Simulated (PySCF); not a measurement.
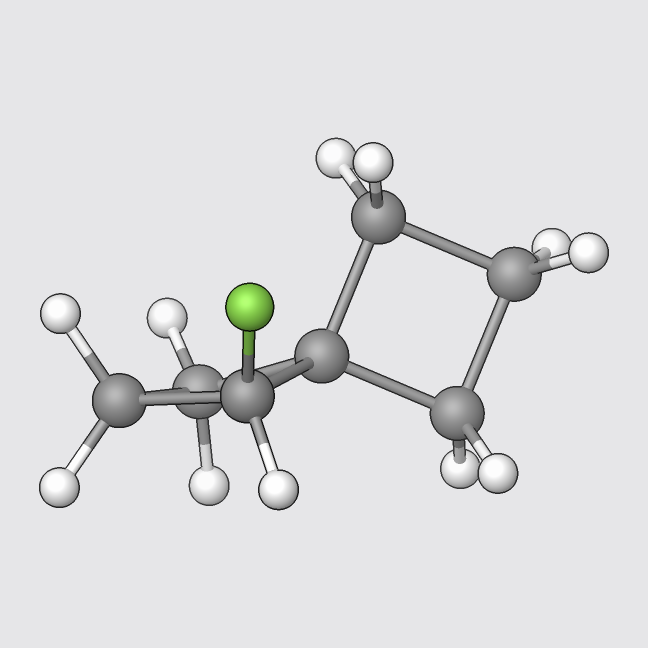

Rendered structure (ball-and-stick style). Every bond is drawn as one stick, whatever its order. Colours: fluorine green, carbon grey, hydrogen white.

Computed geometry: GFN2-xTB optimisation. No frequency run is at hand to confirm it as a minimum.

Give the formula.

C₇H₁₁F, 19 atoms: 7 carbon, 11 hydrogen and 1 fluorine.

Count the bonded pairs by element.

11 C–H, 8 C–C, 1 C–F.

Describe its rings.

Independent rings (smallest set): 2 of 4 members.

Give a SMILES string for it.

F[C@H]1CCC12CCC2

More results for the same structure follow; atom numbers are the same in all pictures, views and colours differ.

### Shape

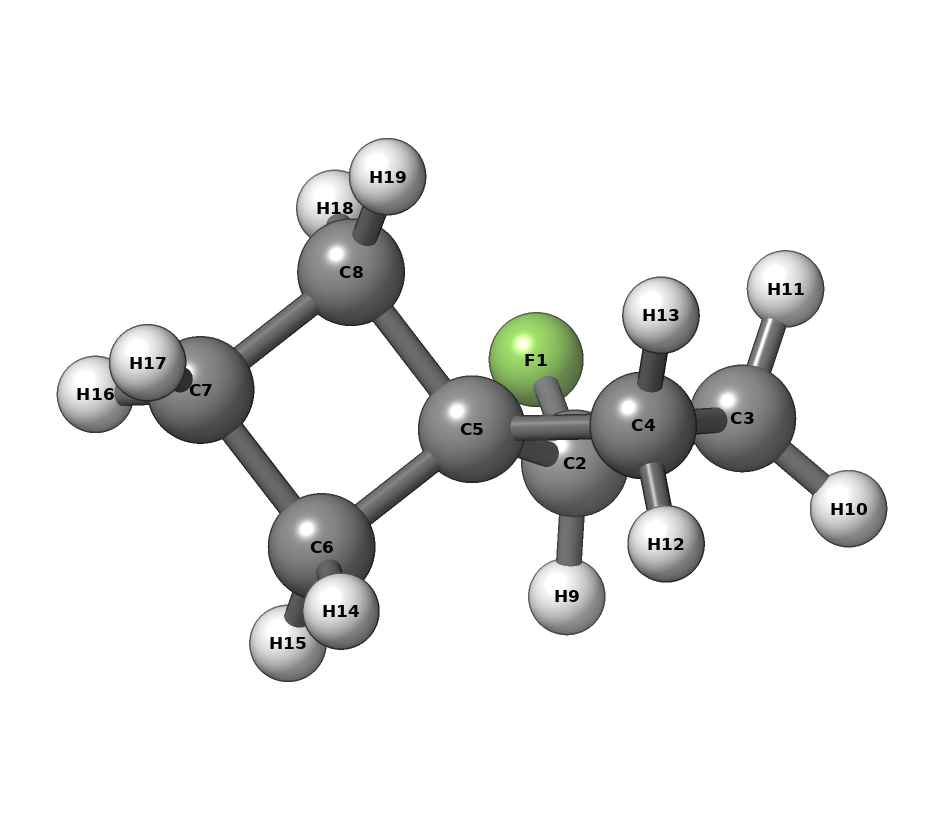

Numbered structure. No frequency run is at hand to confirm it as a minimum.

Which atoms are bonded, and how long are the bonds? Leave out bonds to hydrogen.

```csv
bond,length (Å),order
F1–C2,1.374,single
C2–C3,1.530,single
C2–C5,1.538,single
C3–C4,1.537,single
C4–C5,1.538,single
C5–C6,1.534,single
C5–C8,1.536,single
C6–C7,1.537,single
C7–C8,1.536,single
```

### Ring current

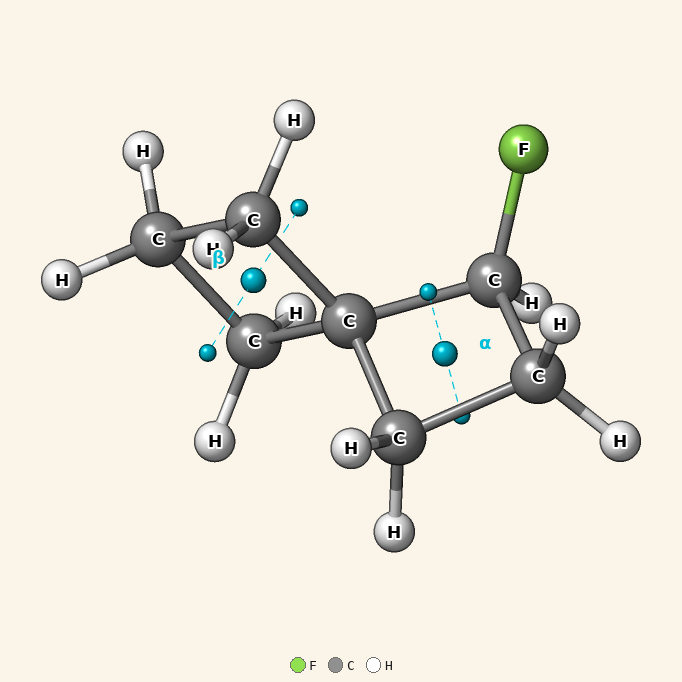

The small points mark where nucleus-independent chemical shifts (NICS) were computed: at the centre of each lettered ring and 1 Å above and below it. No frequency run is at hand to confirm it as a minimum. Method: GIAO PBE0/pcSseg-1 NMR shielding, non-relativistic, gas phase (PySCF 2.14.0).

Give NICS(0), NICS(1) and the out-of-plane component NICS(1)zz for each ring (means of the two sides).

| ring | members | NICS(0) | NICS(1) | NICS(1)zz |
| --- | --- | --- | --- | --- |
| α | C4 | −2.9 | −2.1 | 2.8 |
| β | C4 | 0.5 | 0.0 | 5.0 |

Values in ppm.

### Dipole moment

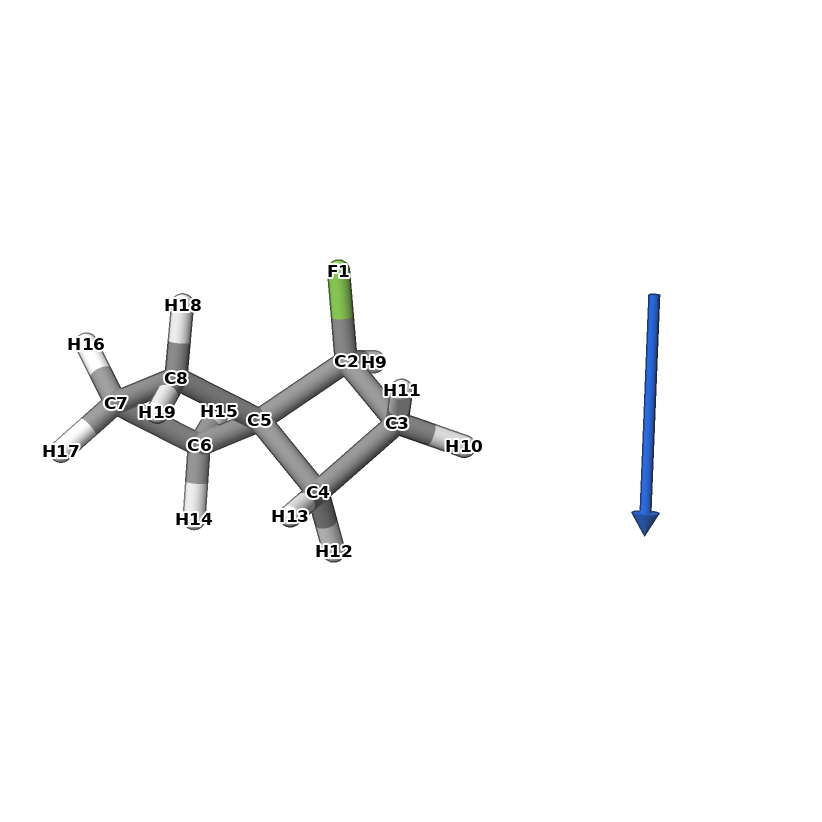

The arrow beside the molecule shows the direction of the dipole moment, from the negative to the positive end (its length means nothing). No frequency run is at hand to confirm it as a minimum. Method: PBE0/pcSseg-1, gas phase (PySCF 2.14.0).

How large is the dipole moment?

1.66 D; it points from the side of F1 to the side of H12, H14 (the outermost atoms at the two ends).

### NMR shielding

The questions are on isotropic NMR shieldings of the C atoms. No frequency run is at hand to confirm it as a minimum. Level of theory: GIAO PBE0/pcSseg-1 NMR shielding, non-relativistic, gas phase (PySCF 2.14.0).

Which C atom is the most shielded (lowest chemical shift)?

C7 (172.2 ppm).

Which C atom is the least shielded (highest chemical shift)?

C2 (91.2 ppm).

How wide is the range of C shifts?

81.0 ppm.

List the isotropic NMR shieldings of the C atoms.

```
atom  σ (ppm)
  C2     91.2
  C3    159.9
  C4    156.8
  C5    142.4
  C6    153.2
  C7    172.2
  C8    160.3
```

### Charges

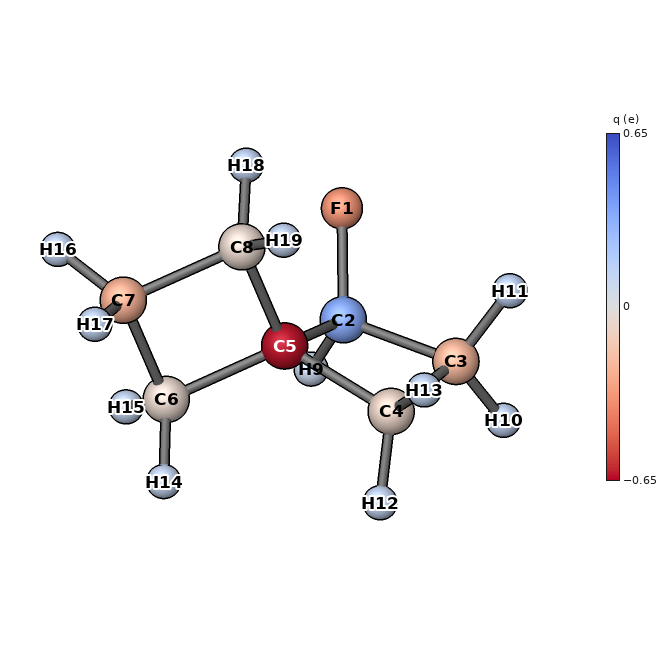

Atoms are coloured by their Mulliken charges. No frequency run is at hand to confirm it as a minimum. Method: PBE0/pcSseg-1, gas phase (PySCF 2.14.0).

Give the Mulliken charges atom by atom.

```csv
atom,value (e)
F1,−0.33
C2,0.33
C3,−0.21
C4,−0.07
C5,−0.63
C6,−0.05
C7,−0.24
C8,−0.05
H9,0.08
H10,0.12
H11,0.13
H12,0.11
H13,0.12
H14,0.11
H15,0.11
H16,0.12
H17,0.12
H18,0.12
H19,0.11
```

Mulliken values depend strongly on the basis set and can even reverse the polarity of a bond.

The PBE0/pcSseg-1 NMR shielding run behind this (19 atoms in its input) took 48 s of wall time on one thread (processor not recorded).
